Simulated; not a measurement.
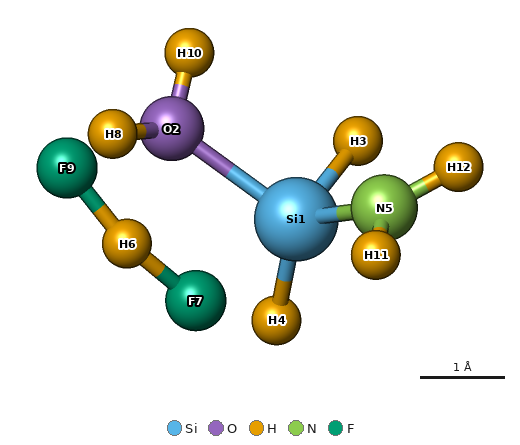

**Figure 1.** The starting structure (ball-and-stick view, seen at an oblique angle; atoms are numbered from 1 in the order of the input). Bond lengths as drawn: F–H 1.15 to 1.16 Å, H–N 1.02 Å, H–O 0.98 to 1.14 Å, H–Si 1.49 to 1.52 Å, N–Si 1.72 Å and O–Si 1.85 Å.

Run report: SiNH7OF2, molecular dynamics (part 1 of 4)

The run: molecular dynamics of SiNH7OF2. Method and program: RKS BLYP/def2-SVP.

It belongs to a series of runs on one base structure; here: dynamics from the highest image of the converged band. Figures and captions count atoms from 1; the log counts them from 0 in places.

Input file
```yaml
crystal:
  periodic: [false, false, false]
  atoms:
    - { symbol: Si, position_ang: [-0.279154, -0.887482, 0.070222] }
    - { symbol: O, position_ang: [-0.642095, 0.53775, 1.193606] }
    - { symbol: H, position_ang: [-1.741786, -1.308992, 0.115258] }
    - { symbol: H, position_ang: [0.420995, -1.952943, 0.839424] }
    - { symbol: "N", position_ang: [-0.164496, -0.590701, -1.624026] }
    - { symbol: H, position_ang: [1.494475, 1.101692, 0.440282] }
    - { symbol: F, position_ang: [1.555396, -0.006051, 0.125785] }
    - { symbol: H, position_ang: [0.076572, 1.42587, 1.129402] }
    - { symbol: F, position_ang: [1.078508, 2.104538, 0.862699] }
    - { symbol: H, position_ang: [-1.587642, 0.781432, 1.197064] }
    - { symbol: H, position_ang: [0.71356, -0.362366, -2.09194] }
    - { symbol: H, position_ang: [-0.924133, -0.842646, -2.257773] }
basis:
  gaussian: { orbitals: def2-SVP }
hamiltonian:
  xc: blyp
md:
  timestep: 0.5
  n_steps: 200
  ensemble: nve
  temperature: 300.0
  initial_velocities: maxwell_boltzmann
  seed: 9197
```

Launched with:
```bash
dft run input.yaml --threads 2 --pin off --max-ram 3072MiB --backend cpu --events-out ev --progress --plain --runs-dir out
```

Output
```
Engine: dft, x86_64-unknown-linux-gnu
Functional definition: BLYP
  parameter beta = 0.0042
  parameter a = 0.04918
  parameter b = 0.132
  parameter c = 0.2533
  parameter d = 0.349
  exchange = b88_x(beta = beta)
  correlation = lyp_c(a = a, b = b, c = c, d = d)
1213 factors; their error is unknown
mean field evaluation 1: about -16939.9656 eV, gradient 8.5e1 eV
mean field evaluation 2: about -16903.0509 eV, gradient 1.5e2 eV
mean field evaluation 4: about -16952.8272 eV, gradient 1.2e1 eV
mean field evaluation 8: about -16953.0794 eV, gradient 2.0e-1 eV
mean field evaluation 16: about -16953.0081 eV, gradient 1.8e-4 eV
mean field -16953.00812415 eV, -623.0115574008 hartree, gradient 5.5e-5 eV, S^2 0.000000; 0 other end points of the search recorded, 0 dependent functions left out
the calculation of the forces begins
reference -16953.00845923 eV, -623.0115697150 hartree; 27, 27 occupied and 82, 82 virtual orbitals, 1213 factors
md step     0: t =     0.00 fs  T =   300.0 K  F+E_penalty+E_count = -16953.00812415 eV  E_kin = 0.387780 eV  conserved = -16952.62034415 eV  (28 SCF iters)
these checks for a lower state are left out or cut short: starts, cluster_reference, orbital_swaps, neighbouring_geometries, increment
1213 factors; their error is unknown
mean field -16952.99890513 eV, -623.0112186081 hartree, gradient 2.6e-5 eV, S^2 0.000000; 0 other end points of the search recorded, 0 dependent functions left out
the calculation of the forces begins
reference -16952.99923938 eV, -623.0112308917 hartree; 27, 27 occupied and 82, 82 virtual orbitals, 1213 factors
md step     1: t =     0.50 fs  T =   292.8 K  F+E_penalty+E_count = -16952.99890513 eV  E_kin = 0.378513 eV  conserved = -16952.62039205 eV  (29 SCF iters)
[... from here on the SCF iterations and repeated set-up lines of each step are left out, up to the last step ...]
md step     2: t =     1.00 fs  T =   272.1 K  F+E_penalty+E_count = -16952.97190939 eV  E_kin = 0.351683 eV  conserved = -16952.62022647 eV  (29 SCF iters)
md step     3: t =     1.50 fs  T =   240.3 K  F+E_penalty+E_count = -16952.93046764 eV  E_kin = 0.310604 eV  conserved = -16952.61986368 eV  (29 SCF iters)
md step     4: t =     2.00 fs  T =   202.4 K  F+E_penalty+E_count = -16952.88099053 eV  E_kin = 0.261635 eV  conserved = -16952.61935510 eV  (30 SCF iters)
md step     5: t =     2.50 fs  T =   165.0 K  F+E_penalty+E_count = -16952.83203116 eV  E_kin = 0.213232 eV  conserved = -16952.61879874 eV  (30 SCF iters)
md step     6: t =     3.00 fs  T =   134.9 K  F+E_penalty+E_count = -16952.79265263 eV  E_kin = 0.174314 eV  conserved = -16952.61833863 eV  (29 SCF iters)
md step     7: t =     3.50 fs  T =   117.6 K  F+E_penalty+E_count = -16952.77016509 eV  E_kin = 0.152036 eV  conserved = -16952.61812944 eV  (30 SCF iters)
md step     8: t =     4.00 fs  T =   115.7 K  F+E_penalty+E_count = -16952.76782344 eV  E_kin = 0.149565 eV  conserved = -16952.61825796 eV  (29 SCF iters)
md step     9: t =     4.50 fs  T =   127.6 K  F+E_penalty+E_count = -16952.78361002 eV  E_kin = 0.164934 eV  conserved = -16952.61867630 eV  (30 SCF iters)
md step    10: t =     5.00 fs  T =   148.4 K  F+E_penalty+E_count = -16952.81103245 eV  E_kin = 0.191823 eV  conserved = -16952.61920932 eV  (30 SCF iters)
md step    11: t =     5.50 fs  T =   171.8 K  F+E_penalty+E_count = -16952.84176159 eV  E_kin = 0.222108 eV  conserved = -16952.61965347 eV  (30 SCF iters)
md step    12: t =     6.00 fs  T =   192.5 K  F+E_penalty+E_count = -16952.86866254 eV  E_kin = 0.248767 eV  conserved = -16952.61989602 eV  (31 SCF iters)
md step    13: t =     6.50 fs  T =   207.0 K  F+E_penalty+E_count = -16952.88750500 eV  E_kin = 0.267546 eV  conserved = -16952.61995928 eV  (30 SCF iters)
md step    14: t =     7.00 fs  T =   214.1 K  F+E_penalty+E_count = -16952.89670930 eV  E_kin = 0.276767 eV  conserved = -16952.61994200 eV  (30 SCF iters)
md step    15: t =     7.50 fs  T =   213.6 K  F+E_penalty+E_count = -16952.89597964 eV  E_kin = 0.276066 eV  conserved = -16952.61991340 eV  (31 SCF iters)
md step    16: t =     8.00 fs  T =   205.4 K  F+E_penalty+E_count = -16952.88530933 eV  E_kin = 0.265443 eV  conserved = -16952.61986678 eV  (31 SCF iters)
md step    17: t =     8.50 fs  T =   189.8 K  F+E_penalty+E_count = -16952.86508197 eV  E_kin = 0.245330 eV  conserved = -16952.61975223 eV  (31 SCF iters)
md step    18: t =     9.00 fs  T =   168.1 K  F+E_penalty+E_count = -16952.83680915 eV  E_kin = 0.217269 eV  conserved = -16952.61954047 eV  (29 SCF iters)
md step    19: t =     9.50 fs  T =   142.6 K  F+E_penalty+E_count = -16952.80357378 eV  E_kin = 0.184320 eV  conserved = -16952.61925354 eV  (31 SCF iters)
md step    20: t =    10.00 fs  T =   116.6 K  F+E_penalty+E_count = -16952.76970632 eV  E_kin = 0.150756 eV  conserved = -16952.61895038 eV  (31 SCF iters)
md step    21: t =    10.50 fs  T =    93.8 K  F+E_penalty+E_count = -16952.73988028 eV  E_kin = 0.121186 eV  conserved = -16952.61869460 eV  (30 SCF iters)
md step    22: t =    11.00 fs  T =    77.0 K  F+E_penalty+E_count = -16952.71809266 eV  E_kin = 0.099559 eV  conserved = -16952.61853336 eV  (31 SCF iters)
md step    23: t =    11.50 fs  T =    68.4 K  F+E_penalty+E_count = -16952.70688096 eV  E_kin = 0.088392 eV  conserved = -16952.61848938 eV  (32 SCF iters)
md step    24: t =    12.00 fs  T =    68.4 K  F+E_penalty+E_count = -16952.70692270 eV  E_kin = 0.088360 eV  conserved = -16952.61856228 eV  (32 SCF iters)
md step    25: t =    12.50 fs  T =    76.0 K  F+E_penalty+E_count = -16952.71702817 eV  E_kin = 0.098299 eV  conserved = -16952.61872930 eV  (32 SCF iters)
md step    26: t =    13.00 fs  T =    89.4 K  F+E_penalty+E_count = -16952.73451509 eV  E_kin = 0.115569 eV  conserved = -16952.61894569 eV  (31 SCF iters)
md step    27: t =    13.50 fs  T =   105.8 K  F+E_penalty+E_count = -16952.75594308 eV  E_kin = 0.136793 eV  conserved = -16952.61915004 eV  (32 SCF iters)
md step    28: t =    14.00 fs  T =   122.9 K  F+E_penalty+E_count = -16952.77810008 eV  E_kin = 0.158818 eV  conserved = -16952.61928207 eV  (32 SCF iters)
md step    29: t =    14.50 fs  T =   139.0 K  F+E_penalty+E_count = -16952.79893753 eV  E_kin = 0.179622 eV  conserved = -16952.61931526 eV  (30 SCF iters)
md step    30: t =    15.00 fs  T =   153.7 K  F+E_penalty+E_count = -16952.81795496 eV  E_kin = 0.198670 eV  conserved = -16952.61928497 eV  (30 SCF iters)
md step    31: t =    15.50 fs  T =   167.4 K  F+E_penalty+E_count = -16952.83562536 eV  E_kin = 0.216343 eV  conserved = -16952.61928284 eV  (29 SCF iters)
md step    32: t =    16.00 fs  T =   180.0 K  F+E_penalty+E_count = -16952.85201330 eV  E_kin = 0.232619 eV  conserved = -16952.61939392 eV  (29 SCF iters)
md step    33: t =    16.50 fs  T =   190.2 K  F+E_penalty+E_count = -16952.86551981 eV  E_kin = 0.245898 eV  conserved = -16952.61962230 eV  (31 SCF iters)
md step    34: t =    17.00 fs  T =   195.7 K  F+E_penalty+E_count = -16952.87284456 eV  E_kin = 0.252974 eV  conserved = -16952.61987084 eV  (30 SCF iters)
md step    35: t =    17.50 fs  T =   193.7 K  F+E_penalty+E_count = -16952.87043037 eV  E_kin = 0.250428 eV  conserved = -16952.62000232 eV  (30 SCF iters)
md step    36: t =    18.00 fs  T =   183.0 K  F+E_penalty+E_count = -16952.85651069 eV  E_kin = 0.236585 eV  conserved = -16952.61992566 eV  (31 SCF iters)
md step    37: t =    18.50 fs  T =   164.7 K  F+E_penalty+E_count = -16952.83250530 eV  E_kin = 0.212868 eV  conserved = -16952.61963718 eV  (28 SCF iters)
md step    38: t =    19.00 fs  T =   142.2 K  F+E_penalty+E_count = -16952.80308159 eV  E_kin = 0.183867 eV  conserved = -16952.61921455 eV  (30 SCF iters)
md step    39: t =    19.50 fs  T =   120.8 K  F+E_penalty+E_count = -16952.77496110 eV  E_kin = 0.156181 eV  conserved = -16952.61878034 eV  (30 SCF iters)
md step    40: t =    20.00 fs  T =   105.6 K  F+E_penalty+E_count = -16952.75500876 eV  E_kin = 0.136547 eV  conserved = -16952.61846218 eV  (30 SCF iters)
md step    41: t =    20.50 fs  T =   100.5 K  F+E_penalty+E_count = -16952.74823802 eV  E_kin = 0.129881 eV  conserved = -16952.61835663 eV  (30 SCF iters)
md step    42: t =    21.00 fs  T =   106.6 K  F+E_penalty+E_count = -16952.75631309 eV  E_kin = 0.137814 eV  conserved = -16952.61849929 eV  (30 SCF iters)
md step    43: t =    21.50 fs  T =   122.4 K  F+E_penalty+E_count = -16952.77700748 eV  E_kin = 0.158158 eV  conserved = -16952.61884972 eV  (31 SCF iters)
md step    44: t =    22.00 fs  T =   143.5 K  F+E_penalty+E_count = -16952.80484321 eV  E_kin = 0.185544 eV  conserved = -16952.61929951 eV  (29 SCF iters)
md step    45: t =    22.50 fs  T =   164.8 K  F+E_penalty+E_count = -16952.83278191 eV  E_kin = 0.213077 eV  conserved = -16952.61970446 eV  (30 SCF iters)
md step    46: t =    23.00 fs  T =   181.4 K  F+E_penalty+E_count = -16952.85445337 eV  E_kin = 0.234516 eV  conserved = -16952.61993721 eV  (31 SCF iters)
md step    47: t =    23.50 fs  T =   190.4 K  F+E_penalty+E_count = -16952.86610479 eV  E_kin = 0.246161 eV  conserved = -16952.61994364 eV  (30 SCF iters)
md step    48: t =    24.00 fs  T =   191.6 K  F+E_penalty+E_count = -16952.86741525 eV  E_kin = 0.247642 eV  conserved = -16952.61977322 eV  (30 SCF iters)
md step    49: t =    24.50 fs  T =   186.6 K  F+E_penalty+E_count = -16952.86074075 eV  E_kin = 0.241187 eV  conserved = -16952.61955382 eV  (30 SCF iters)
md step    50: t =    25.00 fs  T =   177.8 K  F+E_penalty+E_count = -16952.84922015 eV  E_kin = 0.229816 eV  conserved = -16952.61940372 eV  (30 SCF iters)
md step    51: t =    25.50 fs  T =   166.8 K  F+E_penalty+E_count = -16952.83500204 eV  E_kin = 0.215645 eV  conserved = -16952.61935668 eV  (30 SCF iters)
md step    52: t =    26.00 fs  T =   154.2 K  F+E_penalty+E_count = -16952.81873306 eV  E_kin = 0.199379 eV  conserved = -16952.61935387 eV  (30 SCF iters)
md step    53: t =    26.50 fs  T =   140.1 K  F+E_penalty+E_count = -16952.80040216 eV  E_kin = 0.181090 eV  conserved = -16952.61931217 eV  (30 SCF iters)
md step    54: t =    27.00 fs  T =   124.9 K  F+E_penalty+E_count = -16952.78057753 eV  E_kin = 0.161385 eV  conserved = -16952.61919268 eV  (30 SCF iters)
md step    55: t =    27.50 fs  T =   109.9 K  F+E_penalty+E_count = -16952.76102617 eV  E_kin = 0.142011 eV  conserved = -16952.61901543 eV  (30 SCF iters)
md step    56: t =    28.00 fs  T =    97.2 K  F+E_penalty+E_count = -16952.74443407 eV  E_kin = 0.125599 eV  conserved = -16952.61883531 eV  (30 SCF iters)
md step    57: t =    28.50 fs  T =    88.9 K  F+E_penalty+E_count = -16952.73357775 eV  E_kin = 0.114871 eV  conserved = -16952.61870683 eV  (30 SCF iters)
md step    58: t =    29.00 fs  T =    86.5 K  F+E_penalty+E_count = -16952.73045703 eV  E_kin = 0.111790 eV  conserved = -16952.61866670 eV  (29 SCF iters)
md step    59: t =    29.50 fs  T =    90.5 K  F+E_penalty+E_count = -16952.73569348 eV  E_kin = 0.116964 eV  conserved = -16952.61872938 eV  (30 SCF iters)
md step    60: t =    30.00 fs  T =   100.1 K  F+E_penalty+E_count = -16952.74829037 eV  E_kin = 0.129402 eV  conserved = -16952.61888794 eV  (31 SCF iters)
md step    61: t =    30.50 fs  T =   113.4 K  F+E_penalty+E_count = -16952.76575592 eV  E_kin = 0.146642 eV  conserved = -16952.61911388 eV  (31 SCF iters)
md step    62: t =    31.00 fs  T =   127.8 K  F+E_penalty+E_count = -16952.78459246 eV  E_kin = 0.165237 eV  conserved = -16952.61935571 eV  (31 SCF iters)
md step    63: t =    31.50 fs  T =   140.5 K  F+E_penalty+E_count = -16952.80114352 eV  E_kin = 0.181597 eV  conserved = -16952.61954608 eV  (30 SCF iters)
md step    64: t =    32.00 fs  T =   149.3 K  F+E_penalty+E_count = -16952.81266225 eV  E_kin = 0.193038 eV  conserved = -16952.61962381 eV  (31 SCF iters)
md step    65: t =    32.50 fs  T =   153.7 K  F+E_penalty+E_count = -16952.81823150 eV  E_kin = 0.198661 eV  conserved = -16952.61957056 eV  (30 SCF iters)
md step    66: t =    33.00 fs  T =   154.4 K  F+E_penalty+E_count = -16952.81899070 eV  E_kin = 0.199555 eV  conserved = -16952.61943557 eV  (31 SCF iters)
md step    67: t =    33.50 fs  T =   153.2 K  F+E_penalty+E_count = -16952.81733242 eV  E_kin = 0.198017 eV  conserved = -16952.61931587 eV  (31 SCF iters)
md step    68: t =    34.00 fs  T =   151.7 K  F+E_penalty+E_count = -16952.81541042 eV  E_kin = 0.196122 eV  conserved = -16952.61928810 eV  (31 SCF iters)
md step    69: t =    34.50 fs  T =   150.6 K  F+E_penalty+E_count = -16952.81396918 eV  E_kin = 0.194619 eV  conserved = -16952.61935009 eV  (30 SCF iters)
md step    70: t =    35.00 fs  T =   149.3 K  F+E_penalty+E_count = -16952.81235935 eV  E_kin = 0.192934 eV  conserved = -16952.61942527 eV  (31 SCF iters)
md step    71: t =    35.50 fs  T =   147.2 K  F+E_penalty+E_count = -16952.80965127 eV  E_kin = 0.190221 eV  conserved = -16952.61943006 eV  (30 SCF iters)
md step    72: t =    36.00 fs  T =   144.3 K  F+E_penalty+E_count = -16952.80589110 eV  E_kin = 0.186557 eV  conserved = -16952.61933376 eV  (31 SCF iters)
md step    73: t =    36.50 fs  T =   141.9 K  F+E_penalty+E_count = -16952.80258635 eV  E_kin = 0.183413 eV  conserved = -16952.61917314 eV  (30 SCF iters)
md step    74: t =    37.00 fs  T =   141.7 K  F+E_penalty+E_count = -16952.80217142 eV  E_kin = 0.183145 eV  conserved = -16952.61902623 eV  (31 SCF iters)
md step    75: t =    37.50 fs  T =   145.3 K  F+E_penalty+E_count = -16952.80683945 eV  E_kin = 0.187872 eV  conserved = -16952.61896793 eV  (30 SCF iters)
md step    76: t =    38.00 fs  T =   153.5 K  F+E_penalty+E_count = -16952.81739805 eV  E_kin = 0.198362 eV  conserved = -16952.61903574 eV  (28 SCF iters)
md step    77: t =    38.50 fs  T =   165.2 K  F+E_penalty+E_count = -16952.83269098 eV  E_kin = 0.213476 eV  conserved = -16952.61921482 eV  (31 SCF iters)
md step    78: t =    39.00 fs  T =   178.2 K  F+E_penalty+E_count = -16952.84980423 eV  E_kin = 0.230354 eV  conserved = -16952.61945047 eV  (30 SCF iters)
md step    79: t =    39.50 fs  T =   189.7 K  F+E_penalty+E_count = -16952.86490399 eV  E_kin = 0.245234 eV  conserved = -16952.61966981 eV  (29 SCF iters)
md step    80: t =    40.00 fs  T =   196.9 K  F+E_penalty+E_count = -16952.87437562 eV  E_kin = 0.254572 eV  conserved = -16952.61980342 eV  (29 SCF iters)
md step    81: t =    40.50 fs  T =   198.2 K  F+E_penalty+E_count = -16952.87593514 eV  E_kin = 0.256135 eV  conserved = -16952.61979978 eV  (30 SCF iters)
md step    82: t =    41.00 fs  T =   193.3 K  F+E_penalty+E_count = -16952.86945472 eV  E_kin = 0.249811 eV  conserved = -16952.61964343 eV  (29 SCF iters)
md step    83: t =    41.50 fs  T =   184.0 K  F+E_penalty+E_count = -16952.85720585 eV  E_kin = 0.237835 eV  conserved = -16952.61937064 eV  (29 SCF iters)
md step    84: t =    42.00 fs  T =   173.4 K  F+E_penalty+E_count = -16952.84322726 eV  E_kin = 0.224143 eV  conserved = -16952.61908424 eV  (29 SCF iters)
md step    85: t =    42.50 fs  T =   164.7 K  F+E_penalty+E_count = -16952.83174728 eV  E_kin = 0.212838 eV  conserved = -16952.61890898 eV  (30 SCF iters)
md step    86: t =    43.00 fs  T =   159.7 K  F+E_penalty+E_count = -16952.82530037 eV  E_kin = 0.206385 eV  conserved = -16952.61891541 eV  (30 SCF iters)
md step    87: t =    43.50 fs  T =   158.3 K  F+E_penalty+E_count = -16952.82366413 eV  E_kin = 0.204595 eV  conserved = -16952.61906879 eV  (31 SCF iters)
md step    88: t =    44.00 fs  T =   158.7 K  F+E_penalty+E_count = -16952.82437440 eV  E_kin = 0.205120 eV  conserved = -16952.61925432 eV  (31 SCF iters)
md step    89: t =    44.50 fs  T =   158.7 K  F+E_penalty+E_count = -16952.82444612 eV  E_kin = 0.205088 eV  conserved = -16952.61935826 eV  (30 SCF iters)
md step    90: t =    45.00 fs  T =   156.9 K  F+E_penalty+E_count = -16952.82211042 eV  E_kin = 0.202778 eV  conserved = -16952.61933281 eV  (30 SCF iters)
md step    91: t =    45.50 fs  T =   153.5 K  F+E_penalty+E_count = -16952.81759344 eV  E_kin = 0.198390 eV  conserved = -16952.61920335 eV  (31 SCF iters)
md step    92: t =    46.00 fs  T =   149.9 K  F+E_penalty+E_count = -16952.81278503 eV  E_kin = 0.193752 eV  conserved = -16952.61903321 eV  (30 SCF iters)
md step    93: t =    46.50 fs  T =   148.1 K  F+E_penalty+E_count = -16952.81026546 eV  E_kin = 0.191375 eV  conserved = -16952.61889040 eV  (31 SCF iters)
md step    94: t =    47.00 fs  T =   149.6 K  F+E_penalty+E_count = -16952.81223581 eV  E_kin = 0.193410 eV  conserved = -16952.61882549 eV  (30 SCF iters)
md step    95: t =    47.50 fs  T =   155.4 K  F+E_penalty+E_count = -16952.81970777 eV  E_kin = 0.200844 eV  conserved = -16952.61886363 eV  (30 SCF iters)
md step    96: t =    48.00 fs  T =   164.9 K  F+E_penalty+E_count = -16952.83209149 eV  E_kin = 0.213087 eV  conserved = -16952.61900484 eV  (29 SCF iters)
md step    97: t =    48.50 fs  T =   176.4 K  F+E_penalty+E_count = -16952.84720885 eV  E_kin = 0.227986 eV  conserved = -16952.61922235 eV  (32 SCF iters)
md step    98: t =    49.00 fs  T =   187.4 K  F+E_penalty+E_count = -16952.86174590 eV  E_kin = 0.242284 eV  conserved = -16952.61946234 eV  (32 SCF iters)
md step    99: t =    49.50 fs  T =   195.3 K  F+E_penalty+E_count = -16952.87212454 eV  E_kin = 0.252472 eV  conserved = -16952.61965245 eV  (32 SCF iters)
md step   100: t =    50.00 fs  T =   198.0 K  F+E_penalty+E_count = -16952.87564097 eV  E_kin = 0.255916 eV  conserved = -16952.61972449 eV  (31 SCF iters)
md step   101: t =    50.50 fs  T =   194.8 K  F+E_penalty+E_count = -16952.87149137 eV  E_kin = 0.251842 eV  conserved = -16952.61964924 eV  (31 SCF iters)
md step   102: t =    51.00 fs  T =   187.0 K  F+E_penalty+E_count = -16952.86114867 eV  E_kin = 0.241683 eV  conserved = -16952.61946563 eV  (30 SCF iters)
md step   103: t =    51.50 fs  T =   176.8 K  F+E_penalty+E_count = -16952.84772977 eV  E_kin = 0.228470 eV  conserved = -16952.61926016 eV  (31 SCF iters)
md step   104: t =    52.00 fs  T =   166.7 K  F+E_penalty+E_count = -16952.83465090 eV  E_kin = 0.215541 eV  conserved = -16952.61911021 eV  (31 SCF iters)
md step   105: t =    52.50 fs  T =   158.9 K  F+E_penalty+E_count = -16952.82444053 eV  E_kin = 0.205408 eV  conserved = -16952.61903282 eV  (31 SCF iters)
```

Time and hardware: the BLYP/def2-SVP dynamics run behind this (12 atoms in its input) took 6.5 min of wall time on 2 threads of Intel Xeon Platinum 8488C (Sapphire Rapids), with a peak memory of 0.16 GiB. The host was shared, so the time is rough. The program was a development build.
